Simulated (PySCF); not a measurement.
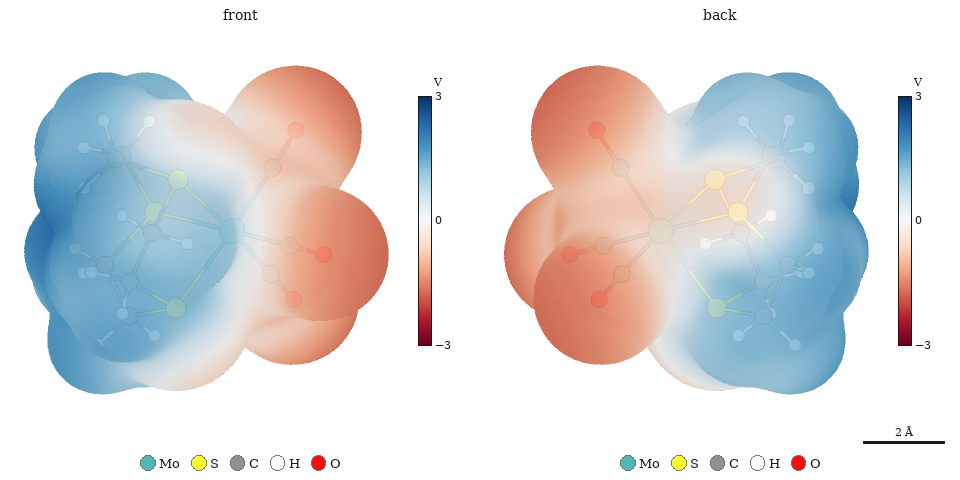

Figure 1: C$_{9}$H$_{12}$MoO$_{3}$S$_{3}$ (fac-Mo(ttcn)(CO)3). The molecular electrostatic potential painted on the density surface at 0.002 e/bohr³, seen from the front and from behind; the colour scale runs from red (negative) to blue (positive).

Geometry: PBE0-D3(BJ)/def2-SVP; core potentials replace the inner electrons of Mo.

Computed with CAM-B3LYP/def2-SVPD, SCF density, gas phase, scalar-relativistic core potentials on the heavy atoms (PySCF 2.14.0).

The calculation's input:

```
{"job": {"kind": "uv", "xc": "CAM-B3LYP", "basis": "def2-SVPD", "ip": false, "nstates": 10}, "charge": 0, "multiplicity": 1}
Mo    -0.998842    -1.006820    -0.992136
S     -0.873725     1.484512    -0.869619
C      0.847528     1.815824    -1.391730
C      1.900163     0.931233    -0.757727
S      1.489912    -0.864002    -0.857516
C      1.821559    -1.373869     0.866894
C      0.926053    -0.748415     1.915408
S     -0.866894    -0.861932     1.497322
C     -1.392160     0.860064     1.817049
C     -0.765736     1.908223     0.922053
H      0.808638     1.666380    -2.481380
H      1.076664     2.877761    -1.208476
H      2.052755     1.191281     0.300185
H      2.862804     1.077995    -1.269460
H      1.688469    -2.465875     0.832764
H      2.880370    -1.175709     1.098368
H      1.176166     0.311299     2.071698
H      1.071222    -1.261541     2.877886
H     -2.482513     0.816870     1.673099
H     -1.206255     1.098049     2.876588
H      0.293202     2.064801     1.174922
H     -1.279513     2.870702     1.064282
C     -1.035271    -1.016462    -2.953828
O     -1.052940    -1.020947    -4.111226
C     -2.960407    -1.045664    -0.994443
O     -4.118032    -1.061694    -0.994153
C     -0.997529    -2.968690    -1.020128
O     -0.995697    -4.126392    -1.032138
```

Launched as:

```sh
OMP_NUM_THREADS=2 python probes_run.py task.json out
```

Q: Which sites attract a positive test charge, and which a negative one?

A: A positive charge is drawn to the negative regions and a negative charge to the positive ones. The most negative region (about −1.6 V, or −37 kcal/mol for a unit charge) lies over O24, O26 and O28, the most positive (about +2.3 V, or +53 kcal/mol for a unit charge) over H13, H17 and H21.

Run time: the TDDFT CAM-B3LYP/def2-SVPD run behind this (28 atoms in its input) took 3.4 min (wall time) on 2 threads of AMD EPYC 9R45, with a peak memory of 4.8 GiB. The host was shared with other jobs, which can slow a run.
